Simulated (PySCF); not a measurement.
**One shape, several levels: CH6FNSi (SMILES NC(F)[SiH3])**

We compute a comparison of 6 runs (B2PLYP/cc-pVDZ, BLYP/cc-pVDZ, M06-L/cc-pVDZ, PBE/cc-pVDZ, r2SCAN/cc-pVDZ, revPBE/cc-pVDZ) of CH6FNSi. 

The calculation is run with PySCF 2.14.0.

3 further runs of the same task are left out: 3 set aside as unsound or not needed.

**1. The molecule**

The species is CH6FNSi (10 atoms), meant as a singlet with charge 0. As SMILES, `NC(F)[SiH3]`. The shape is that of a PBE0-D4/def2-TZVP optimisation. This is one conformer, not always the lowest.

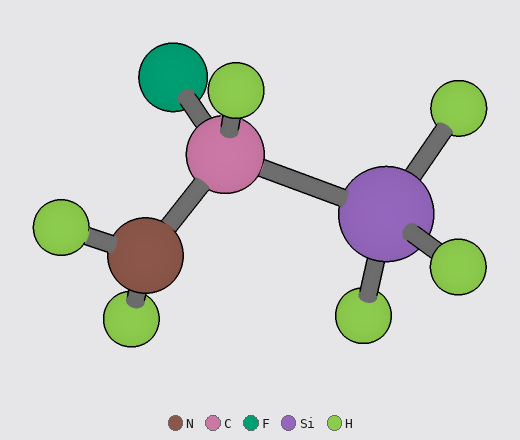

Viewed from a chosen angle; nitrogen brown, carbon pink, fluorine teal, silicon purple, hydrogen green.

**2. The energy at B2PLYP/cc-pVDZ (run 1)**

File calc.py:

```python
from pyscf import gto, dft, mp

mol = gto.Mole()
mol.atom = '''
N     -1.340383     2.090415    -1.292006
C      0.860770     0.904234    -0.406858
F      2.475163     0.074077    -2.392960
Si     0.082203    -1.965693     1.622708
H     -2.484234     0.930123    -2.287136
H     -1.008358     3.691580    -2.280333
H      1.985913     2.279388     0.652711
H     -1.780689    -3.537756     0.222232
H     -1.041428    -1.112671     4.048549
H      2.407889    -3.450451     2.118572
'''
mol.max_memory = 1860
mol.unit = 'bohr'
mol.spin = 0
mol.verbose = 3
mol.basis = 'cc-pvdz'
mol.build()

mf = dft.RKS(mol)
mf.xc = '0.53*HF + 0.47*B88, 0.73*LYP'
mf.conv_tol = 1e-10
mf.grids.level = 5
mf.kernel()
if not mf.converged:
    mf = mf.newton().run(mf.mo_coeff, mf.mo_occ)

pt = mp.MP2(mf, frozen=8).run()
energy = mf.e_tot + 0.27 * pt.e_corr
print('PT2 part  %.8f' % (0.27 * pt.e_corr))
print('E = %.10f Eh' % energy)
```

On the command line:

```console
$ OMP_NUM_THREADS=1 python calc.py
```

Standard output:

```text
converged SCF energy = -485.28405581917
E(RMP2) = -486.013234329448  E_corr = -0.729178510277325
E(SCS-RMP2) = -486.008201142156  E_corr = -0.72414532298544
PT2 part  -0.19687820
E = -485.4809340169 Eh
```

It took 22 s on 1 thread of Intel Xeon at 2.70GHz, shared host; peak memory 0.46 GiB.

**3. A single-point energy at BLYP/cc-pVDZ (run 2)**

File job.py:

```python
# NC(F)[SiH3]
from pyscf import gto, dft

mol = gto.Mole()
mol.atom = '''
N   -0.709300   1.106200  -0.683700
C    0.455500   0.478500  -0.215300
F    1.309800   0.039200  -1.266300
Si   0.043500  -1.040200   0.858700
H   -1.314600   0.492200  -1.210300
H   -0.533600   1.953500  -1.206700
H    1.050900   1.206200   0.345400
H   -0.942300  -1.872100   0.117600
H   -0.551100  -0.588800   2.142400
H    1.274200  -1.825900   1.121100
'''
mol.verbose = 3
mol.max_memory = 1860
mol.spin = 0
mol.basis = 'cc-pvdz'
mol.build()

ks = dft.RKS(mol)
ks.xc = 'blyp'
ks.grids.level = 5
ks.conv_tol = 1e-10
ks.kernel()
if not ks.converged:
    ks = ks.newton().run(ks.mo_coeff, ks.mo_occ)

energy = ks.e_tot
print('E = %.10f Eh' % energy)
```

On the command line:

```console
$ OMP_NUM_THREADS=1 python job.py
```

Standard output:

```text
converged SCF energy = -485.71962425895
E = -485.7196242590 Eh
```

Wall time 22 s (1 thread of Intel Xeon at 2.70GHz, shared host); peak memory 0.46 GiB.

Runs 3 to 5 aren't shown in full; the table further down has their settings and results.

**4. A single-point energy at revPBE/cc-pVDZ (run 6)**

File input.py:

```python
# NC(F)[SiH3]
from pyscf import gto, dft

mol = gto.Mole()
mol.atom = '''
N     -0.709300     1.106200    -0.683700
C      0.455500     0.478500    -0.215300
F      1.309800     0.039200    -1.266300
Si     0.043500    -1.040200     0.858700
H     -1.314600     0.492200    -1.210300
H     -0.533600     1.953500    -1.206700
H      1.050900     1.206200     0.345400
H     -0.942300    -1.872100     0.117600
H     -0.551100    -0.588800     2.142400
H      1.274200    -1.825900     1.121100
'''
mol.spin = 0
mol.max_memory = 1860
mol.basis = 'cc-pvdz'
mol.charge = 0
mol.verbose = 3
mol.build()

mf = dft.RKS(mol, xc='revpbe')
mf.conv_tol = 1e-10
mf.grids.level = 5
mf.kernel()
if not mf.converged:
    mf = mf.newton().run(mf.mo_coeff, mf.mo_occ)

energy = mf.e_tot
print('Final energy', energy)
```

On the command line:

```console
$ OMP_NUM_THREADS=1 python input.py
```

Standard output:

```text
converged SCF energy = -485.662864995664
Final energy -485.66286499566365
```

Run time: 20 s. Hardware: 1 thread of Intel Xeon at 2.70GHz, shared host; peak memory 0.46 GiB.

**5. Overview of the runs**

```
run           level  frozen core orbitals  energy (Eh)  dipole moment (D)  HOMO energy (eV)  LUMO energy (eV)  wall time
  1  B2PLYP/cc-pVDZ                     8  -485.480934               1.31             -9.10              2.25       22 s
  2    BLYP/cc-pVDZ                     –  -485.719624               1.32             -5.91              0.38       22 s
  3   M06-L/cc-pVDZ                     –  -485.767071               1.29             -6.47              0.92       37 s
  4     PBE/cc-pVDZ                     –  -485.414537               1.34             -6.08              0.27       20 s
  5  r2SCAN/cc-pVDZ                     –  -485.664183               1.33             -6.47              0.65       35 s
  6  revPBE/cc-pVDZ                     –  -485.662865               1.32             -6.03              0.38       20 s
```

**6. Outcome**

```
            quantity          value
 run 6: total energy  -485.66286 Eh
run 6: dipole moment         1.32 D
  run 6: HOMO energy       -6.03 eV
  run 6: LUMO energy        0.38 eV
run 6: HOMO–LUMO gap        6.41 eV
```

In words: The dipole moment (its size) runs from 1.29 D (M06-L/cc-pVDZ) to 1.34 D (PBE/cc-pVDZ). The HOMO–LUMO gap runs from 6.29 eV (BLYP/cc-pVDZ) to 11.36 eV (B2PLYP/cc-pVDZ). A double hybrid's value is that of its SCF part. Totals of different functionals can't be ranked against each other. All runs together took 2.6 min, the longest 37 s.
